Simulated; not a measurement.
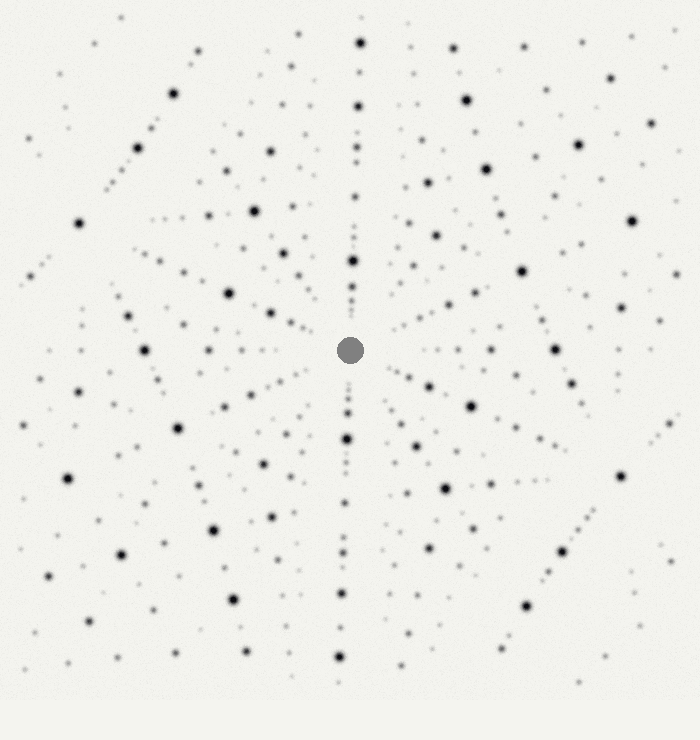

Simulated back-reflection Laue pattern (white X-rays, 0.45 to 2.2 Å, flat plate covering ±45° about the beam, kinematic intensities, seen from the source).

Q: Which symmetry elements lie along the beam?

A: 2: a twofold rotation only.

The crystal is CmSe2, space group R-3m (No. 166), a = 4.364 Å, c = 17.741 Å (hexagonal axes). Structure: the end point of a relaxation at fixed volume with DFT PBE+U, scalar-relativistic, plane waves, PAW; the starting structure was generated, so it need not be a known form of this composition.

Q: Which direction points towards the source?

A: [100] or one equivalent to it by a rotation of the Laue group. The opposite direction would give the mirror image. In Laue class -3m no other family of directions with a member of indices 0 and ±1 has this symmetry.

Run time: the PBE+U fixed-volume relaxation behind this (3 atoms in its input) took 96 s on 2 threads (processor not recorded). The program was a development build.
